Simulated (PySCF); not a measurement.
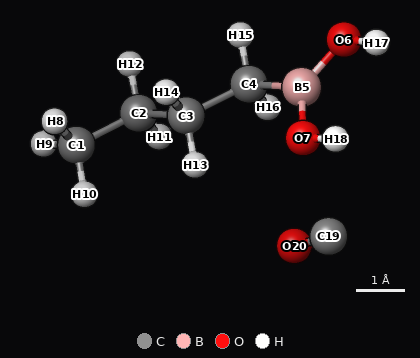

Fig. 1: The structure as given in the input (ball-and-stick view, seen at a tilt; atoms are numbered from 1 in the order of the input). Bond lengths as drawn: B–C 1.59 Å, B–O 1.35 to 1.36 Å, C–C 1.52 to 1.53 Å, C–H 1.09 Å, C–O 1.13 Å and H–O 0.96 Å.

## Geometry relaxation, with input and output: C$_{5}$H$_{11}$BO$_{3}$ (part 1 of 2)

The run: geometry relaxation of C$_{5}$H$_{11}$BO$_{3}$, SMILES CCCC[B-](O)=[OH+].[C-]#[O+]. Method and program: PBE0-D3(BJ)/ma-def2-SVP geometry optimisation, gas phase (PySCF 2.14.0).

The input
```
{"job": {"xc": "PBE0", "basis": "ma-def2-SVP", "d3": "d3bj", "grid": 1, "kind": "geom"}, "charge": 0, "multiplicity": 1}
C      2.700571     0.811701     0.052961
C      1.670789    -0.300826     0.208308
C      0.243181     0.226313     0.086252
C     -0.796271    -0.888739     0.231687
B     -2.309324    -0.414126     0.060778
O     -3.269390    -1.074455     0.747039
O     -2.591945     0.620986    -0.779753
H      2.573108     1.560497     0.831810
H      3.711154     0.414624     0.120397
H      2.587386     1.301128    -0.911974
H      1.840092    -1.060761    -0.557803
H      1.796847    -0.780809     1.181671
H      0.115906     0.709597    -0.883232
H      0.069075     0.983270     0.853509
H     -0.669474    -1.379875     1.197527
H     -0.588407    -1.650747    -0.524445
H     -4.179202    -0.802211     0.614633
H     -3.511381     0.880488    -0.868463
C     -2.311075     0.410359    -3.036807
O     -1.230185     0.097859    -3.172053
```

The first line tells a small driver script what to run in PySCF; the rest is the geometry in Å.

Machine: 1 CPU thread, shared host.

Command:
```bash
OMP_NUM_THREADS=1 python <driver script> task.json out
```

What the program printed
```
step   0  E = -446.95107466  max force = 0.018276
step   1  E = -446.96043288  max force = 0.015551
step   2  E = -446.96110698  max force = 0.002369
step   3  E = -446.96126689  max force = 0.004207
step   4  E = -446.96134240  max force = 0.001770
step   5  E = -446.96135949  max force = 0.000541
step   6  E = -446.96137739  max force = 0.001828
step   7  E = -446.96138426  max force = 0.001645
step   8  E = -446.96139215  max force = 0.000817
step   9  E = -446.96139544  max force = 0.000688
step  10  E = -446.96140049  max force = 0.000970
step  11  E = -446.96140260  max force = 0.000555
step  12  E = -446.96140313  max force = 0.000263
optimisation converged
```

Trajectory as extended XYZ (Å, eV, eV/Å), 13 frames, from step=0 to step=12
```
20
Properties=species:S:1:pos:R:3:forces:R:3 step=0 energy=-12162.15822
C     2.7006    0.8117    0.0530   -0.3219  -0.5937   0.0942
C     1.6708   -0.3008    0.2083   -0.1444   0.8898  -0.1369
C     0.2432    0.2263    0.0862    0.0668  -0.9025   0.0911
C    -0.7963   -0.8887    0.2317   -0.4593   0.9148  -0.1608
B    -2.3093   -0.4141    0.0608    0.8509  -0.3383   0.2516
O    -3.2694   -1.0745    0.7470   -0.3314  -0.3998   0.3650
O    -2.5920    0.6210   -0.7798    0.0240   0.4315   0.5037
H     2.5731    1.5605    0.8318    0.0063   0.3695   0.3052
H     3.7111    0.4146    0.1204    0.4669  -0.0620   0.0194
H     2.5874    1.3011   -0.9120    0.0156   0.2565  -0.4009
H     1.8401   -1.0608   -0.5578    0.0355  -0.3392  -0.2092
H     1.7969   -0.7808    1.1817    0.0427  -0.2626   0.2933
H     0.1159    0.7096   -0.8832   -0.0111   0.2702  -0.2972
H     0.0691    0.9833    0.8535   -0.0267   0.3670   0.2227
H    -0.6695   -1.3799    1.1975   -0.0860  -0.2564   0.3226
H    -0.5884   -1.6507   -0.5244   -0.0169  -0.3628  -0.2900
H    -4.1792   -0.8022    0.6146   -0.1044   0.0666  -0.0492
H    -3.5114    0.8805   -0.8685   -0.1239   0.0084   0.0176
C    -2.3111    0.4104   -3.0368    0.1757  -0.0720  -0.9398
O    -1.2302    0.0979   -3.1721   -0.0584   0.0149  -0.0023
20
Properties=species:S:1:pos:R:3:forces:R:3 step=1 energy=-12162.41287
C     2.6987    0.8062    0.0585   -0.0258  -0.0211   0.0148
C     1.6571   -0.2845    0.2546   -0.0307   0.0801  -0.0078
C     0.2232    0.2281    0.1826   -0.0135  -0.0939  -0.0102
C    -0.8256   -0.8687    0.3614    0.0320   0.0432   0.0545
B    -2.3290   -0.4066    0.2725    0.0267  -0.2104   0.0765
O    -3.2921   -1.1189    0.9411    0.1199   0.0253  -0.0513
O    -2.6247    0.6783   -0.5019    0.0014   0.2203  -0.0454
H     2.6075    1.5842    0.8332    0.0188   0.0273  -0.0047
H     3.7225    0.4046    0.1074    0.0108   0.0073   0.0028
H     2.5791    1.2975   -0.9203    0.0113   0.0130  -0.0031
H     1.8014   -1.0685   -0.5103   -0.0235  -0.0361   0.0443
H     1.8109   -0.7695    1.2352    0.0311  -0.0633  -0.0412
H     0.0633    0.7262   -0.7889    0.0044   0.0516   0.0507
H     0.0839    1.0040    0.9558   -0.0101   0.0557  -0.0361
H    -0.6784   -1.3975    1.3182    0.0219  -0.0410  -0.0055
H    -0.6613   -1.6348   -0.4225   -0.1112  -0.0369   0.0443
H    -4.1957   -0.8188    0.8100   -0.0182  -0.0032   0.0152
H    -3.5491    0.9232   -0.5879   -0.0617  -0.0015   0.0396
C    -2.2943    0.3940   -3.2243   -0.7831   0.2099  -0.1073
O    -1.2111    0.0985   -3.2217    0.7997  -0.2265  -0.0302
20
Properties=species:S:1:pos:R:3:forces:R:3 step=2 energy=-12162.43122
C     2.6985    0.8004    0.0528   -0.0156  -0.0302  -0.0001
C     1.6530   -0.2841    0.2697   -0.0062   0.0776  -0.0027
C     0.2203    0.2323    0.2052    0.0097  -0.1004   0.0027
C    -0.8317   -0.8595    0.3970    0.0731   0.1218  -0.0044
B    -2.3307   -0.3899    0.3209    0.0331  -0.0951   0.0621
O    -3.2741   -1.1331    0.9793   -0.0502   0.0298  -0.0488
O    -2.6414    0.7216   -0.4161    0.0140   0.0508  -0.0151
H     2.6189    1.5926    0.8150   -0.0027   0.0004   0.0005
H     3.7214    0.3960    0.1007    0.0030   0.0015   0.0020
H     2.5765    1.2795   -0.9322    0.0029   0.0019  -0.0013
H     1.7849   -1.0803   -0.4844   -0.0067  -0.0126   0.0038
H     1.8161   -0.7651    1.2507    0.0166  -0.0289  -0.0129
H     0.0554    0.7298   -0.7653    0.0023   0.0253   0.0120
H     0.0902    1.0183    0.9702   -0.0207   0.0160  -0.0066
H    -0.6782   -1.3961    1.3489    0.0091   0.0025  -0.0028
H    -0.6941   -1.6294   -0.3877   -0.0469  -0.0270   0.0098
H    -4.1841   -0.8440    0.8666   -0.0135  -0.0114   0.0235
H    -3.5707    0.9573   -0.4834   -0.0064  -0.0123   0.0398
C    -2.2931    0.3922   -3.2690   -0.0234   0.0049  -0.0377
O    -1.2054    0.0934   -3.2336    0.0284  -0.0144  -0.0237
20
Properties=species:S:1:pos:R:3:forces:R:3 step=3 energy=-12162.43557
C     2.6958    0.7982    0.0414    0.0020  -0.0030  -0.0068
C     1.6531   -0.2842    0.2761   -0.0054   0.0053   0.0076
C     0.2200    0.2305    0.2282   -0.0008  -0.0172   0.0011
C    -0.8314   -0.8563    0.4365   -0.0260  -0.0087   0.0336
B    -2.3308   -0.3870    0.3790   -0.0605   0.0898  -0.0268
O    -3.2930   -1.1289    1.0107    0.0249  -0.0662   0.0077
O    -2.6338    0.7457   -0.3315    0.0180   0.0369  -0.0352
H     2.6241    1.5961    0.7985   -0.0055  -0.0067   0.0009
H     3.7197    0.3950    0.0820   -0.0040  -0.0023   0.0014
H     2.5648    1.2712   -0.9455   -0.0001  -0.0027   0.0014
H     1.7739   -1.0856   -0.4745   -0.0009   0.0043  -0.0165
H     1.8321   -0.7658    1.2542    0.0014  -0.0031   0.0023
H     0.0443    0.7294   -0.7397   -0.0020   0.0006  -0.0035
H     0.0962    1.0216    0.9895   -0.0034  -0.0055   0.0073
H    -0.6657   -1.3960    1.3845    0.0200   0.0048   0.0123
H    -0.7185   -1.6305   -0.3482   -0.0012  -0.0169   0.0020
H    -4.1992   -0.8264    0.9002    0.0339  -0.0042   0.0108
H    -3.5635    0.9849   -0.3820    0.0101   0.0003   0.0191
C    -2.2909    0.3904   -3.3023    0.2156  -0.0602   0.0092
O    -1.2030    0.0879   -3.2504   -0.2163   0.0547  -0.0277
20
Properties=species:S:1:pos:R:3:forces:R:3 step=4 energy=-12162.43762
C     2.6961    0.7887    0.0356    0.0161   0.0144  -0.0032
C     1.6508   -0.2878    0.2792    0.0008  -0.0309   0.0042
C     0.2203    0.2328    0.2393    0.0090   0.0253  -0.0093
C    -0.8350   -0.8448    0.4589   -0.0154  -0.0104  -0.0069
B    -2.3316   -0.3675    0.4056   -0.0075   0.0353  -0.0158
O    -3.2818   -1.1302    1.0309   -0.0159  -0.0019  -0.0096
O    -2.6374    0.7740   -0.2919    0.0109  -0.0522   0.0368
H     2.6299    1.5890    0.7907   -0.0001  -0.0026  -0.0004
H     3.7187    0.3820    0.0735   -0.0020  -0.0016   0.0002
H     2.5627    1.2593   -0.9522   -0.0005  -0.0028   0.0015
H     1.7627   -1.0914   -0.4709   -0.0021   0.0112  -0.0144
H     1.8355   -0.7702    1.2560   -0.0065   0.0064   0.0030
H     0.0416    0.7309   -0.7288   -0.0024  -0.0056  -0.0067
H     0.1028    1.0277    0.9978    0.0141  -0.0077   0.0095
H    -0.6647   -1.3816    1.4081   -0.0040   0.0138   0.0081
H    -0.7364   -1.6257   -0.3216    0.0156  -0.0042   0.0042
H    -4.1921   -0.8368    0.9347   -0.0017   0.0047   0.0036
H    -3.5678    1.0126   -0.3265   -0.0030   0.0124  -0.0008
C    -2.2891    0.3895   -3.3159    0.0856  -0.0244   0.0100
O    -1.2032    0.0835   -3.2656   -0.0910   0.0210  -0.0141
20
Properties=species:S:1:pos:R:3:forces:R:3 step=5 energy=-12162.43809
C     2.6989    0.7833    0.0315    0.0047   0.0065   0.0018
C     1.6512   -0.2908    0.2775    0.0050  -0.0258  -0.0006
C     0.2222    0.2339    0.2435   -0.0023   0.0233  -0.0075
C    -0.8359   -0.8405    0.4699   -0.0065  -0.0085  -0.0130
B    -2.3322   -0.3609    0.4180    0.0056   0.0182  -0.0125
O    -3.2845   -1.1261    1.0373   -0.0069  -0.0021  -0.0042
O    -2.6349    0.7844   -0.2733   -0.0017  -0.0278   0.0268
H     2.6366    1.5833    0.7873    0.0009  -0.0017  -0.0002
H     3.7205    0.3740    0.0665   -0.0002  -0.0025  -0.0005
H     2.5639    1.2549   -0.9555   -0.0004  -0.0019  -0.0001
H     1.7577   -1.0931   -0.4749    0.0012   0.0089  -0.0069
H     1.8376   -0.7746    1.2533   -0.0029   0.0030  -0.0007
H     0.0410    0.7311   -0.7247   -0.0056  -0.0051  -0.0002
H     0.1111    1.0297    1.0020    0.0099  -0.0058   0.0050
H    -0.6641   -1.3736    1.4209   -0.0051   0.0125   0.0063
H    -0.7399   -1.6249   -0.3076    0.0124  -0.0022   0.0089
H    -4.1940   -0.8298    0.9439   -0.0037   0.0056   0.0005
H    -3.5645    1.0273   -0.3047    0.0033   0.0079  -0.0042
C    -2.2894    0.3893   -3.3175   -0.0057   0.0015   0.0076
O    -1.2048    0.0806   -3.2743   -0.0020  -0.0041  -0.0064
20
Properties=species:S:1:pos:R:3:forces:R:3 step=6 energy=-12162.43858
C     2.7073    0.7685    0.0219   -0.0067  -0.0055   0.0070
C     1.6536   -0.2999    0.2704    0.0022   0.0059  -0.0084
C     0.2283    0.2367    0.2510   -0.0062  -0.0003  -0.0016
C    -0.8352   -0.8297    0.4924    0.0057  -0.0059  -0.0135
B    -2.3299   -0.3439    0.4404    0.0135  -0.0183  -0.0005
O    -3.2889   -1.1117    1.0468    0.0059  -0.0010   0.0025
O    -2.6237    0.8091   -0.2388   -0.0134   0.0266  -0.0013
H     2.6551    1.5651    0.7819    0.0033   0.0000  -0.0004
H     3.7259    0.3517    0.0482    0.0036  -0.0010  -0.0023
H     2.5683    1.2451   -0.9620    0.0017   0.0009  -0.0018
H     1.7477   -1.0969   -0.4891    0.0027  -0.0010   0.0049
H     1.8439   -0.7893    1.2425    0.0001  -0.0064  -0.0043
H     0.0402    0.7319   -0.7169   -0.0043   0.0024   0.0066
H     0.1326    1.0340    1.0099    0.0041   0.0004  -0.0030
H    -0.6625   -1.3517    1.4497   -0.0065   0.0060   0.0039
H    -0.7428   -1.6239   -0.2755    0.0018  -0.0035   0.0118
H    -4.1960   -0.8068    0.9573   -0.0013   0.0039  -0.0035
H    -3.5506    1.0623   -0.2686    0.0062  -0.0024  -0.0063
C    -2.2927    0.3900   -3.3149   -0.0940   0.0275   0.0076
O    -1.2106    0.0730   -3.2936    0.0814  -0.0285   0.0027
```

Run time: the PBE0-D3(BJ)/ma-def2-SVP geometry optimisation behind this (20 atoms in its input) took 5.1 min of wall time on one thread of Intel Xeon 6975P-C, with a peak memory of 0.97 GiB. The machine was shared with other jobs, which can slow a run.
